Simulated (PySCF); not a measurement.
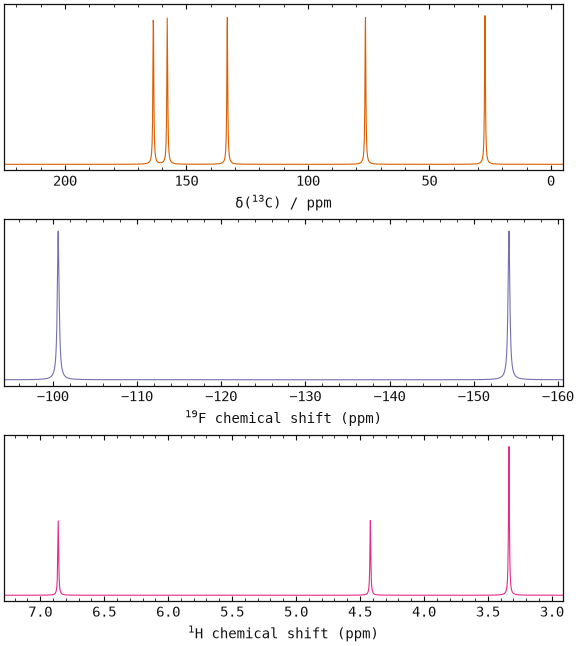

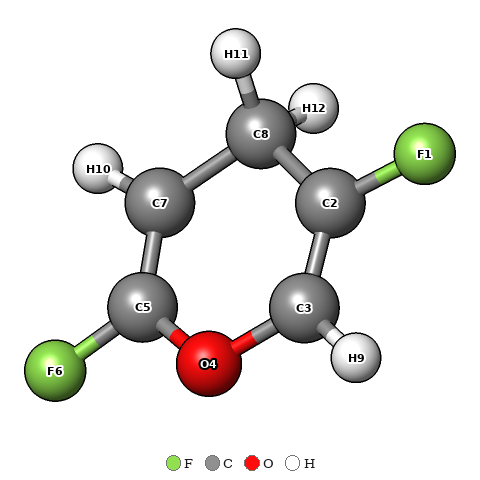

Spectrum and numbered structure of C₅H₄F₂O, SMILES FC1=COC(F)=CC1. GIAO shifts, PBE0/pcSseg-1 (IEF-PCM methanol), PySCF 2.14.0, at a PBE0-D3(BJ)/def2-SVP geometry (no frequency check), against TMS for ¹³C, CFCl₃ for ¹⁹F and TMS for ¹H computed at the same level (¹⁹F: this reference is a hard case for the method, so all values can be off together by tens of ppm, and differences between signals are safer). fully decoupled, line heights follow the number of nuclei, widths are arbitrary (no quadrupolar broadening); values of one conformer, averaged over methyl-type rotors and exact or near symmetry.

### Which ¹³C nuclei are the least shielded, and which the most?

Least shielded: C5 at 163.6 ppm. Most shielded: C8 at 27.1 ppm.

### Assign the ¹⁹F signals to the numbered atoms.

| δ (ppm) | nuclei | atoms |
| --- | --- | --- |
| −100.7 | 1 | F6 |
| −154.2 | 1 | F1 |

### Which atoms give which ¹H line?

| δ (ppm) | nuclei | atoms |
| --- | --- | --- |
| 6.86 | 1 | H9 |
| 4.42 | 1 | H10 |
| 3.34 | 2 | H11, H12 |

Cost: the PBE0/pcSseg-1 NMR shielding run behind this (12 atoms in its input) needed 22 s of wall time on one thread (processor not recorded).
